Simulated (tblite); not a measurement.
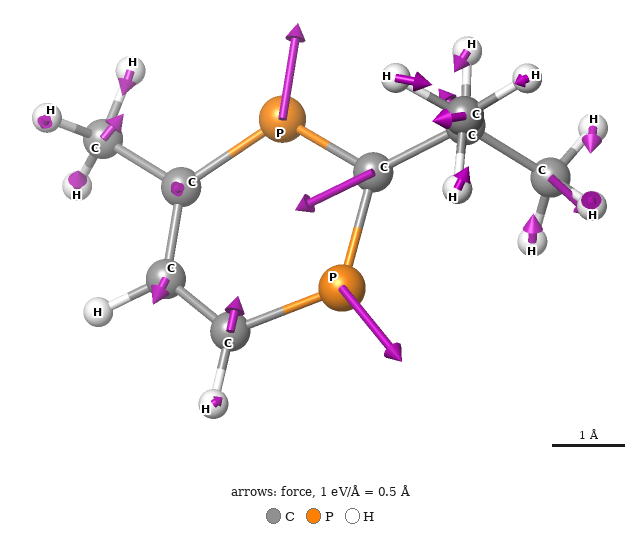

Starting geometry of C8H12P2 with the computed forces as purple arrows. A ball-and-stick model, seen at a tilt.

The calculation used GFN2-xTB geometry optimisation, gas phase (tblite). 

**What follows when this structure is relaxed?**

It isn't relaxed: the largest force vector, on a P atom, is 3.12 eV/Å. The final displacements have little in common with the starting forces (cosine between the two patterns 0.26). Over 101 geometry steps the energy falls by 106.1 kJ/mol. The largest move after the best rigid fit is that of an H atom, 0.99 Å. By element the largest moves are H 0.99 Å, P 0.21 Å, C 0.16 Å. Near-neighbour distances that change, for instance: C–H 1.119 → 1.088 Å, C–C 1.498 → 1.527 Å, C–P 1.731 → 1.746 Å, C–P 1.746 → 1.732 Å. Bond angles that change, for instance: P–C–P 110.5° → 129.5°, C–P–C 118.8° → 103.2°, C–P–C 116.6° → 104.9°. Among other motions, torsion angles change about C–C by about 55°.

Cost: the GFN2-xTB geometry optimisation behind this (22 atoms in its input) took 0.85 s of wall time on one thread of Arm Neoverse V2, with a peak memory of 0.18 GiB. The host was shared, so the time is rough.
